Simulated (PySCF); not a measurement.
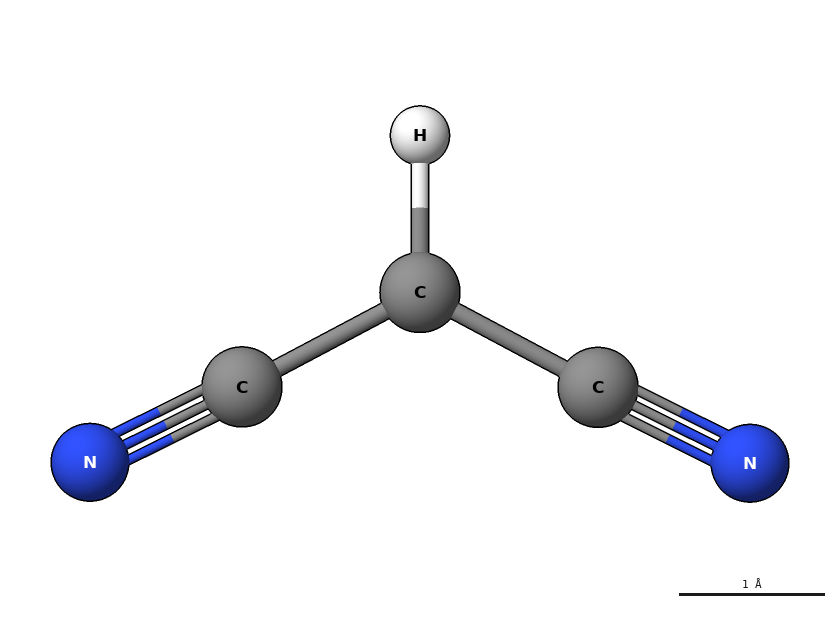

Double and triple bonds are drawn as two and three sticks.

The species has charge −1 and is a spin singlet. The geometry was computed by an optimisation with PBE0-D3(BJ)/def2-SVP. No frequency run is at hand to confirm it as a minimum.

Description:

Formula C3HN2(-). SMILES: `N#C[CH-]C#N`. It has no ring. Among its groups: nitrile. This geometry has C2v symmetry. All atoms lie on one plane. Coordination: 2 C linear; 1 C trigonal planar.

Timing: the PBE0-D3(BJ)/def2-SVP geometry optimisation behind this (6 atoms in its input) needed 8.9 s (wall time) on one thread of Intel Xeon Platinum 8488C, with a peak memory of 0.32 GiB. The host was shared, so the time is rough.
